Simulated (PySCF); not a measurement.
GeH2O (SMILES [OH][GeH])

The calculation's input:

```
import pyscf.grad
from pyscf import gto, dft

mol = gto.M(
    atom='''
Ge    -0.658217    -0.297274    -0.322651
O      0.857521     0.342888     0.430705
H     -0.321034     0.236058    -1.831652
H      1.423374     0.796797    -0.213326
''',
    basis='def2-tzvpd',
    max_memory=3720,
    verbose=3,
)

myscf = dft.RKS(mol)
myscf.xc = 'pbe0'
myscf = myscf.density_fit(auxbasis='def2-universal-jkfit')
myscf.grids.level = 3
myscf.max_cycle = 100
myscf.conv_tol = 1e-09
myscf.kernel()
if not myscf.converged:
    myscf = myscf.newton().run(myscf.mo_coeff, myscf.mo_occ)

e_final = myscf.e_tot
print('Final energy', e_final)
grad = myscf.Gradients().kernel()
myscf.analyze()
```

Command:

```sh
OMP_NUM_THREADS=2 python calc.py
```

Geometry: B3LYP/6-31G*.

Level of theory: Gaussian-basis quantum chemistry of an isolated molecule with PySCF, energy and nuclear gradient, functional PBE0 in PySCF 2.14.0.

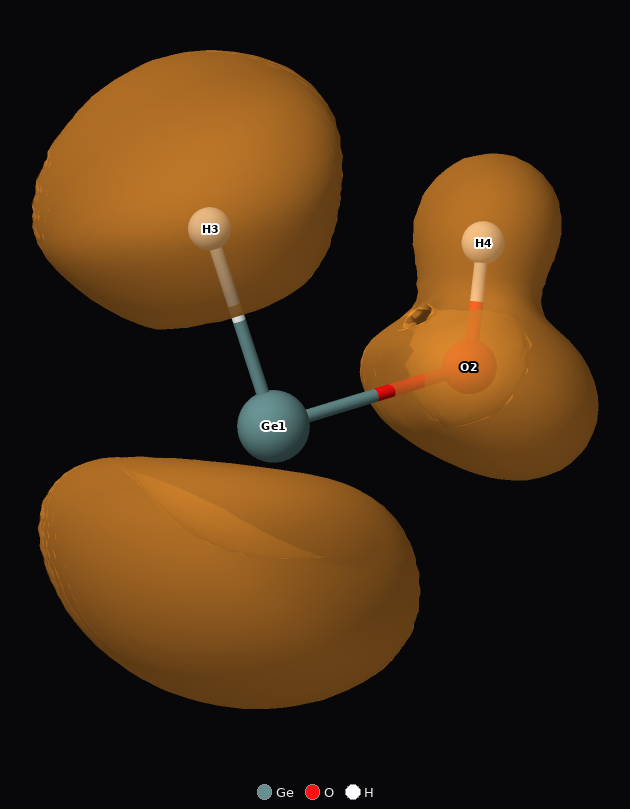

Figure 1. Isosurface of the electron localisation function at 0.75 (orange), seen at a tilt. Core shells and regions of very low density are left out.

Question: Describe the localisation domains.

Answer: At this value the surface marks out one region around a hydrogen nucleus, one lobe on Ge, pointing away from the bonds (lone pairs) and one joined region spread over several atoms (H, O), in which their bonds and any lone pairs are merged. Along the contacts the grid gives the following. Ge–O (1.81 Å): the ELF peaks at about 0.85 in the valence shell of O, 0.6 Å from its nucleus, and is about 0.30 at the midpoint. O–H (0.97 Å): the ELF climbs to about 1 towards the hydrogen, as it does in any bond to H: a covalent bond by its length.

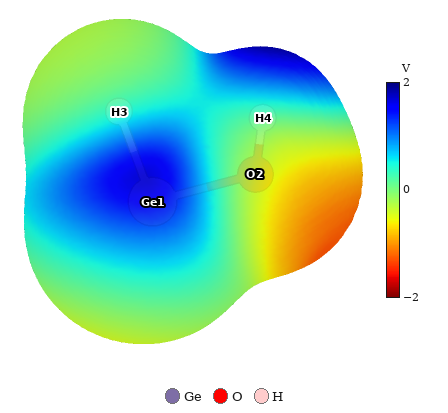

Figure 2. The electrostatic potential painted on the density surface at 0.001 e/bohr³, seen across its widest extent; the colour scale runs from red (negative) to blue (positive).

Question: Where is the surface potential most negative and most positive?

Answer: The most negative region (about −1.3 V, or −30 kcal/mol for a unit charge) lies over O2, the most positive (about +1.8 V, or +42 kcal/mol for a unit charge) over H4. O2 is a likely acceptor of a hydrogen bond.

Question: What dipole moment does the calculation give?

Answer: Its dipole moment is 1.20 D.

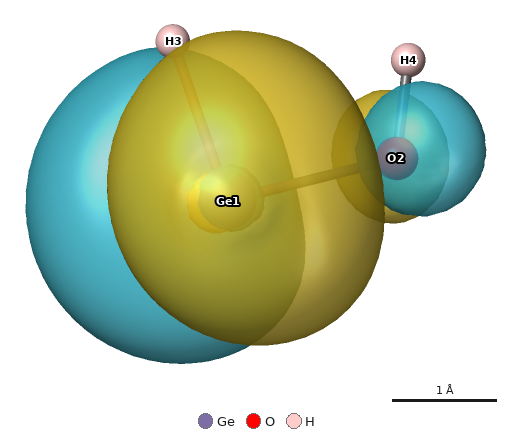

Figure 3. One frontier orbital at ±0.1 Å⁻³ᐟ² (yellow and cyan are the two phases), seen at a tilt.

Question: Which orbital is it: HOMO or LUMO?

Answer: The LUMO, at −2.38 eV. By Hirshfeld shares it lies mainly on Ge1 (about 85 %) and O2 (about 10 %); it changes sign across the molecular plane (π type).

The PySCF run behind this (4 atoms in its input) needed 6.6 s of wall time on 2 threads of Arm Neoverse V1. The host was shared with other jobs, which can slow a run.
